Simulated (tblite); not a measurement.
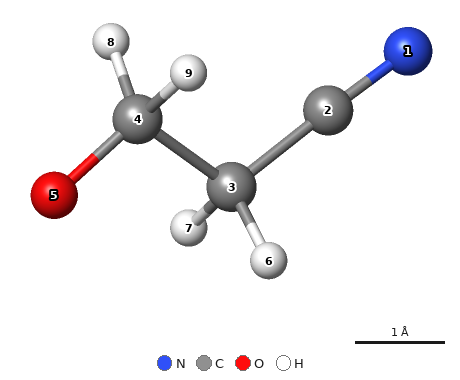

This is the input geometry for a relaxation of C3H4NO (multiplicity 2). The picture is a ball-and-stick view, seen from a free direction.

Level of theory: GFN2-xTB geometry optimisation, gas phase (tblite 0.8.0).

```xyz
9

N     2.4175   -0.5484    0.9298
C     1.4446   -0.0843    0.4464
C     0.2714    0.5342   -0.1543
C    -0.9751   -0.3901   -0.1209
O    -1.9755    0.2566   -0.6771
H     0.5023    0.8022   -1.1983
H     0.0544    1.4815    0.3676
H    -1.0807   -0.6937    0.9467
H    -0.6453   -1.3519   -0.5650
```

Q: Where does the relaxation end?

A: After 25 geometry steps the energy has fallen by 0.276 eV. O5 moves most after the best rigid fit: 0.15 Å. By element the largest moves are O 0.15 Å, N 0.07 Å, C 0.06 Å, H 0.04 Å. Near-neighbour distances that change, for instance: N1–C2 1.181 → 1.143 Å, C2–C3 1.456 → 1.437 Å, C4–O5 1.315 → 1.301 Å, C3–H6 1.102 → 1.094 Å. Bond angles that change, for instance: C3–C4–O5 108.0° → 116.7°, O5–C4–H9 118.9° → 110.3°, O5–C4–H8 117.8° → 110.3°.

Final geometry:

```xyz
9

N     2.3513   -0.5830    0.9240
C     1.4577   -0.0586    0.4411
C     0.3139    0.5704   -0.1592
C    -0.9291   -0.3493   -0.1186
O    -2.0238    0.1248   -0.6377
H     0.5414    0.8230   -1.1992
H     0.0908    1.5019    0.3700
H    -1.1127   -0.6836    0.9370
H    -0.6761   -1.3396   -0.5824
```

The end point in the same view:

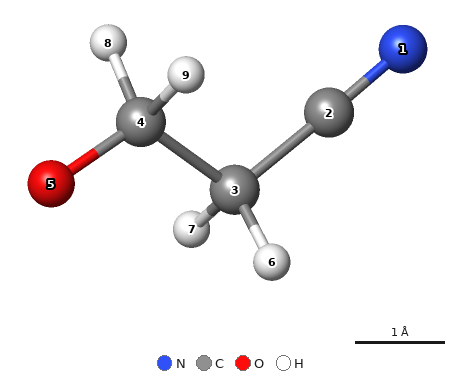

Time and hardware: the GFN2-xTB geometry optimisation behind this (9 atoms in its input) took 0.12 s of wall time on one thread of Arm Neoverse N1, with a peak memory of 0.18 GiB. The host was shared with other jobs.
